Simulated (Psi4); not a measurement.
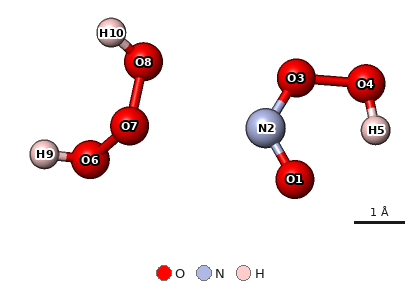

The structure (ball-and-stick view, seen on its broad side; atoms are numbered from 1 in the order of the input). Bond lengths as drawn: H–O 0.97 to 0.98 Å, N–O 1.20 to 1.27 Å and O–O 1.39 to 1.44 Å.

## Interaction calculation, with input and output: NH3O6 (part 1 of 2)

- system: NH3O6
- method: SAPT0-D3BJ/aug-cc-pVDZ, RHF (Psi4 1.11)

### Output
```
h
    h
    h

    -----------------------------------------------------------------------

    Memory:     1.5 GiB
    Threads:    1
                ecpint, einsums, f̶o̶r̶t̶e̶, gauxc, gcp, g̶d̶m̶a̶, geometric, g̶p̶u̶_̶d̶f̶c̶c̶,
                i̶n̶t̶e̶g̶r̶a̶t̶o̶r̶x̶x̶, i̶p̶i̶, libefp, m̶d̶i̶, m̶p̶2̶d̶, m̶r̶c̶c̶, ooo,
                o̶p̶e̶n̶f̶e̶r̶m̶i̶o̶n̶p̶s̶i̶4̶, pcmsolver, p̶s̶i̶4̶f̶o̶c̶k̶c̶i̶, p̶s̶i̶x̶a̶s̶,
                p̶y̶e̶i̶n̶s̶u̶m̶s̶, r̶e̶s̶p̶, s̶i̶m̶i̶n̶t̶, s̶n̶s̶m̶p̶2̶,
                v̶2̶r̶d̶m̶_̶c̶a̶s̶s̶c̶f̶

   => Loading Basis Set <=

    Name: AUG-CC-PVDZ
    Role: ORBITAL
    Keyword: BASIS

   => Loading Basis Set <=

    Name: AUG-CC-PVDZ
    Role: ORBITAL
    Keyword: BASIS

  //>>>>>>>>>>>>>>>>>>>>>>>>>>>>>>>>>>>//
  //              Dimer HF             //
  //<<<<<<<<<<<<<<<<<<<<<<<<<<<<<<<<<<<//

   => Loading Basis Set <=

    Name: AUG-CC-PVDZ
    Role: ORBITAL
    Keyword: BASIS

         ---------------------------------------------------------
                                   SCF
                              RHF Reference
                        1 Threads,   1525 MiB Core
         ---------------------------------------------------------

  ==> Geometry <==

    Molecular point group: c1
    Full point group: C1

    Geometry (in Angstrom), charge = 0, multiplicity = 1:

       Center              X                  Y                   Z               Mass
    ------------   -----------------  -----------------  -----------------  -----------------
         O            0.065910000000    -0.913420000000     1.047340000000    15.994914619570
         N           -0.887330000000    -0.616080000000     0.379900000000    14.003074004430
         O           -0.768700000000     0.249290000000    -0.545570000000    15.994914619570
         O            0.510450000000     0.860430000000    -0.776300000000    15.994914619570
         H            1.079670000000     0.419780000000    -0.105350000000     1.007825032230
         O           -3.256170000000    -3.349180000000     0.265110000000    15.994914619570
         O           -3.224840000000    -2.033400000000     0.711860000000    15.994914619570
         O           -3.533640000000    -1.156020000000    -0.322180000000    15.994914619570
         H           -4.139940000000    -3.694470000000     0.476890000000     1.007825032230
         H           -4.479290000000    -0.948970000000    -0.235630000000     1.007825032230

  Running in c1 symmetry.

  Rotational constants: A =      0.17911  B =      0.01921  C =      0.01787 [cm^-1]
  Rotational constants: A =   5369.49922  B =    575.99858  C =    535.71112 [MHz]
  Nuclear repulsion =  317.090599433855971

  Charge       = 0
  Multiplicity = 1
  Electrons    = 58
  Nalpha       = 29
  Nbeta        = 29

  ==> Algorithm <==

  SCF Algorithm Type is DF.
  DIIS enabled.
  MOM disabled.
  Fractional occupation disabled.
  Guess Type is SAD.
  Energy threshold   = 1.00e-08
  Density threshold  = 1.00e-08
  Integral threshold = 1.00e-12

  ==> Primary Basis <==

  Basis Set: AUG-CC-PVDZ
    Blend: AUG-CC-PVDZ
    Number of shells: 78
    Number of basis functions: 188
    Number of Cartesian functions: 202
    Spherical Harmonics?: true
    Max angular momentum: 2

   => Loading Basis Set <=

    Name: (AUG-CC-PVDZ AUX)
    Role: JKFIT
    Keyword: DF_BASIS_SCF

  ==> Integral Setup <==

  DFHelper Memory: AOs need 0.184 GiB; user supplied 1.118 GiB.
  SCF_SUBTYPE=INCORE selected. In-core MEM_DF algorithm will be used.
  Using in-core AOs.

  ==> MemDFJK: Density-Fitted J/K Matrices <==

    J tasked:                   Yes
    K tasked:                   Yes
    wK tasked:                   No
    Memory [MiB]:              1144
    Algorithm:                 Core
    Schwarz Cutoff:           1E-12
    Mask sparsity (%):       5.0532
    Fitting Condition:        1E-10

   => Auxiliary Basis Set <=

  Basis Set: (AUG-CC-PVDZ AUX)
    Blend: AUG-CC-PVDZ-JKFIT
    Number of shells: 232
    Number of basis functions: 698
    Number of Cartesian functions: 812
    Spherical Harmonics?: true
    Max angular momentum: 3

  Minimum eigenvalue in the overlap matrix is 3.1393246445E-04.
  Reciprocal condition number of the overlap matrix is 3.8340719123E-05.
    Using symmetric orthogonalization.

  ==> Pre-Iterations <==

  SCF Guess: Superposition of Atomic Densities via on-the-fly atomic UHF (no occupation information).

   -------------------------
    Irrep   Nso     Nmo
   -------------------------
     A        188     188
   -------------------------
    Total     188     188
   -------------------------

  ==> Iterations <==

                           Total Energy        Delta E     RMS |[F,P]|

   @DF-RHF iter SAD:  -503.26940171577542   -5.03269e+02   0.00000e+00
   @DF-RHF iter   1:  -504.79254364689325   -1.52314e+00   3.64237e-03 DIIS/ADIIS
   @DF-RHF iter   2:  -504.91705744441464   -1.24514e-01   2.68286e-03 DIIS/ADIIS
   @DF-RHF iter   3:  -505.00491030004031   -8.78529e-02   5.50583e-04 DIIS/ADIIS
   @DF-RHF iter   4:  -505.01146582453202   -6.55552e-03   2.10296e-04 DIIS/ADIIS
   @DF-RHF iter   5:  -505.01265332659983   -1.18750e-03   8.57114e-05 DIIS
   @DF-RHF iter   6:  -505.01293540506458   -2.82078e-04   3.70304e-05 DIIS
   @DF-RHF iter   7:  -505.01301296570222   -7.75606e-05   1.35144e-05 DIIS
   @DF-RHF iter   8:  -505.01302198014616   -9.01444e-06   5.35137e-06 DIIS
   @DF-RHF iter   9:  -505.01302333689006   -1.35674e-06   2.15800e-06 DIIS
   @DF-RHF iter  10:  -505.01302353066188   -1.93772e-07   8.91763e-07 DIIS
   @DF-RHF iter  11:  -505.01302357260676   -4.19449e-08   3.12314e-07 DIIS
   @DF-RHF iter  12:  -505.01302357831207   -5.70532e-09   8.71032e-08 DIIS
   @DF-RHF iter  13:  -505.01302357875056   -4.38490e-10   3.39905e-08 DIIS
   @DF-RHF iter  14:  -505.01302357881997   -6.94058e-11   1.23743e-08 DIIS
   @DF-RHF iter  15:  -505.01302357882730   -7.33280e-12   6.58142e-09 DIIS
  Energy and wave function converged.

  ==> Post-Iterations <==

    Orbital Energies [Eh]
    ---------------------

    Doubly Occupied:

       1A    -20.728795     2A    -20.705376     3A    -20.677495
       4A    -20.652439     5A    -20.652012     6A    -20.650137
       7A    -15.796669     8A     -1.651191     9A     -1.574844
      10A     -1.491494    11A     -1.384077    12A     -1.326486
      13A     -1.141887    14A     -0.947492    15A     -0.807995
      16A     -0.770877    17A     -0.759103    18A     -0.750096
      19A     -0.743843    20A     -0.687174    21A     -0.642883
      22A     -0.631293    23A     -0.594903    24A     -0.591681
      25A     -0.522525    26A     -0.512335    27A     -0.491849
      28A     -0.490319    29A     -0.464115

    Virtual:

      30A      0.029706    31A      0.047345    32A      0.049926
      33A      0.101676    34A      0.121856    35A      0.135301
      36A      0.145513    37A      0.161920    38A      0.166740
      39A      0.175973    40A      0.183347    41A      0.194010
      42A      0.196866    43A      0.209124    44A      0.214197
      45A      0.229805    46A      0.244034    47A      0.247935
      48A      0.249388    49A      0.263473    50A      0.283177
      51A      0.287530    52A      0.290042    53A      0.303031
      54A      0.311881    55A      0.326961    56A      0.344386
      57A      0.355791    58A      0.371159    59A      0.377513
      60A      0.400774    61A      0.406431    62A      0.420839
      63A      0.430107    64A      0.446262    65A      0.451750
      66A      0.459287    67A      0.472258    68A      0.496805
      69A      0.520675    70A      0.535508    71A      0.547622
      72A      0.562643    73A      0.581616    74A      0.613456
      75A      0.635177    76A      0.661648    77A      0.663741
      78A      0.687595    79A      0.739387    80A      0.803197
      81A      0.839462    82A      0.853555    83A      0.862078
      84A      0.908001    85A      0.929536    86A      0.949482
      87A      0.969818    88A      1.008190    89A      1.018399
      90A      1.043138    91A      1.055616    92A      1.070389
      93A      1.099183    94A      1.108287    95A      1.125530
      96A      1.148953    97A      1.161154    98A      1.173420
      99A      1.207371   100A      1.215153   101A      1.220610
     102A      1.223756   103A      1.257547   104A      1.273634
     105A      1.289113   106A      1.293078   107A      1.307091
     108A      1.352745   109A      1.384249   110A      1.391950
     111A      1.398152   112A      1.413346   113A      1.429769
     114A      1.448311   115A      1.483297   116A      1.512372
     117A      1.556031   118A      1.564542   119A      1.588461
     120A      1.604881   121A      1.629059   122A      1.672940
     123A      1.704673   124A      1.718130   125A      1.737272
     126A      1.770376   127A      1.809773   128A      1.849716
     129A      1.902808   130A      1.934974   131A      1.996019
     132A      2.035132   133A      2.063954   134A      2.080919
     135A      2.168957   136A      2.190302   137A      2.216789
     138A      2.270867   139A      2.295040   140A      2.339198
     141A      2.393827   142A      2.436290   143A      2.473095
     144A      2.495416   145A      2.504579   146A      2.512248
     147A      2.542928   148A      2.674120   149A      2.721824
     150A      2.772943   151A      2.821800   152A      2.932337
     153A      2.946370   154A      3.273100   155A      3.290435
     156A      3.339149   157A      3.362287   158A      3.406708
     159A      3.471269   160A      3.490114   161A      3.531550
     162A      3.554651   163A      3.593693   164A      3.613727
     165A      3.641493   166A      3.660147   167A      3.666448
     168A      3.672379   169A      3.702035   170A      3.707200
     171A      3.731129   172A      3.757675   173A      3.771111
     174A      3.779022   175A      3.796349   176A      3.851327
     177A      3.899928   178A      3.916720   179A      3.933212
     180A      4.019507   181A      4.067862   182A      4.085956
     183A      4.183057   184A      4.226487   185A      4.247109
     186A      4.368748   187A      4.407199   188A      4.443510

    Final Occupation by Irrep:
              A
    DOCC [    29 ]
    NA   [    29 ]
    NB   [    29 ]

  @DF-RHF Final Energy:  -505.01302357882730

   => Energetics <=

    Nuclear Repulsion Energy =            317.0905994338559708
    One-Electron Energy =               -1326.5244769728958545
    Two-Electron Energy =                 504.4208539602126393
    Total Energy =                       -505.0130235788273012

Computation Completed

Properties will be evaluated at   0.000000,   0.000000,   0.000000 [a0]

Properties computed using the SCF density matrix

 Multipole Moments:

 ------------------------------------------------------------------------------------
     Multipole            Electronic (a.u.)      Nuclear  (a.u.)        Total (a.u.)
 ------------------------------------------------------------------------------------

 L = 1.  Multiply by 2.5417464519 to convert [e a0] to [Debye]
 Dipole X            :        179.2273021         -180.2927036           -1.0654015
 Dipole Y            :        111.8896700         -112.0127980           -0.1231280
 Dipole Z            :        -10.8488355           11.0308794            0.1820440
 Magnitude           :                                                    1.0878331

 ------------------------------------------------------------------------------------

	total time  =          9 seconds =       0.15 minutes

  //>>>>>>>>>>>>>>>>>>>>>>>>>>>>>>>>>>>//
  //            Monomer A HF           //
  //<<<<<<<<<<<<<<<<<<<<<<<<<<<<<<<<<<<//

  ==> Geometry <==

    Molecular point group: c1
    Full point group: C1

    Geometry (in Angstrom), charge = 0, multiplicity = 1:

       Center              X                  Y                   Z               Mass
    ------------   -----------------  -----------------  -----------------  -----------------
         O            0.065910000000    -0.913420000000     1.047340000000    15.994914619570
         N           -0.887330000000    -0.616080000000     0.379900000000    14.003074004430
         O           -0.768700000000     0.249290000000    -0.545570000000    15.994914619570
         O            0.510450000000     0.860430000000    -0.776300000000    15.994914619570
         H            1.079670000000     0.419780000000    -0.105350000000     1.007825032230
      Gh(O)          -3.256170000000    -3.349180000000     0.265110000000    15.994914619570
      Gh(O)          -3.224840000000    -2.033400000000     0.711860000000    15.994914619570
      Gh(O)          -3.533640000000    -1.156020000000    -0.322180000000    15.994914619570
      Gh(H)          -4.139940000000    -3.694470000000     0.476890000000     1.007825032230
      Gh(H)          -4.479290000000    -0.948970000000    -0.235630000000     1.007825032230

  Running in c1 symmetry.

  Rotational constants: A =      0.17911  B =      0.01921  C =      0.01787 [cm^-1]
  Rotational constants: A =   5369.49922  B =    575.99858  C =    535.71112 [MHz]
  Nuclear repulsion =  123.369138120126308

  Charge       = 0
  Multiplicity = 1
  Electrons    = 32
  Nalpha       = 16
  Nbeta        = 16

  ==> Iterations <==

                           Total Energy        Delta E     RMS |[F,P]|

   @DF-RHF iter SAD:  -278.60348754205472   -2.78603e+02   0.00000e+00
   @DF-RHF iter   1:  -279.30011347360312   -6.96626e-01   2.88797e-03 DIIS/ADIIS
   @DF-RHF iter   2:  -279.35966940312954   -5.95559e-02   2.45184e-03 DIIS/ADIIS
   @DF-RHF iter   3:  -279.43519955590142   -7.55302e-02   3.71318e-04 DIIS/ADIIS
   @DF-RHF iter   4:  -279.43934043786447   -4.14088e-03   1.66143e-04 DIIS/ADIIS
   @DF-RHF iter   5:  -279.44020082214786   -8.60384e-04   6.47441e-05 DIIS
   @DF-RHF iter   6:  -279.44043175500337   -2.30933e-04   3.10503e-05 DIIS
   @DF-RHF iter   7:  -279.44048882362864   -5.70686e-05   8.88982e-06 DIIS
   @DF-RHF iter   8:  -279.44049249455628   -3.67093e-06   3.77890e-06 DIIS
   @DF-RHF iter   9:  -279.44049318327603   -6.88720e-07   1.84449e-06 DIIS
   @DF-RHF iter  10:  -279.44049330405687   -1.20781e-07   6.28694e-07 DIIS
   @DF-RHF iter  11:  -279.44049332876955   -2.47127e-08   2.04647e-07 DIIS
   @DF-RHF iter  12:  -279.44049333118409   -2.41454e-09   5.43077e-08 DIIS
   @DF-RHF iter  13:  -279.44049333137838   -1.94291e-10   1.30165e-08 DIIS
   @DF-RHF iter  14:  -279.44049333138781   -9.43601e-12   3.92862e-09 DIIS
  Energy and wave function converged.

  ==> Post-Iterations <==

    Final Occupation by Irrep:
              A
    DOCC [    16 ]
    NA   [    16 ]
    NB   [    16 ]

  @DF-RHF Final Energy:  -279.44049333138781

   => Energetics <=

    Nuclear Repulsion Energy =            123.3691381201263084
    One-Electron Energy =                -628.3034499866794249
    Two-Electron Energy =                 225.4938185351653033
    Total Energy =                       -279.4404933313878132

Computation Completed

Properties will be evaluated at   0.000000,   0.000000,   0.000000 [a0]

Properties computed using the SCF density matrix

 Multipole Moments:

 ------------------------------------------------------------------------------------
     Multipole            Electronic (a.u.)      Nuclear  (a.u.)        Total (a.u.)
 ------------------------------------------------------------------------------------

 L = 1.  Multiply by 2.5417464519 to convert [e a0] to [Debye]
 Dipole X            :         12.9585381          -12.6051536            0.3533846
 Dipole Y            :          4.4458166           -4.3886622            0.0571545
 Dipole Z            :         -0.6293815            0.6759739            0.0465924
 Magnitude           :                                                    0.3609960
```

Timing: the Psi4 run behind this (10 atoms in its input) needed 38 s (wall time) on one thread of AMD EPYC 7B13 (Zen 3). The host was shared with other jobs, which can slow a run.
